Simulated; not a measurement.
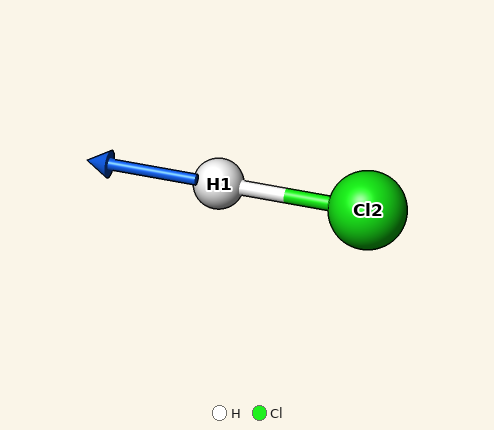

The arrows show one normal mode. Harmonic vibrations computed with RKS PBE0-D4/def2-TZVP at a stationary point of the same level.

Q: What kind of motion is it?

A: Mostly Cl–H stretching.

Q: At what wavenumber does it lie?

A: 2996 cm⁻¹; it is mode 1 of 1 counted from the lowest.

Run time: the PBE0-D4/def2-TZVP vibrational analysis behind this (2 atoms in its input) needed 1.4 s of wall time on 2 threads of Arm Neoverse V2. The host was shared, and the program was a development build.
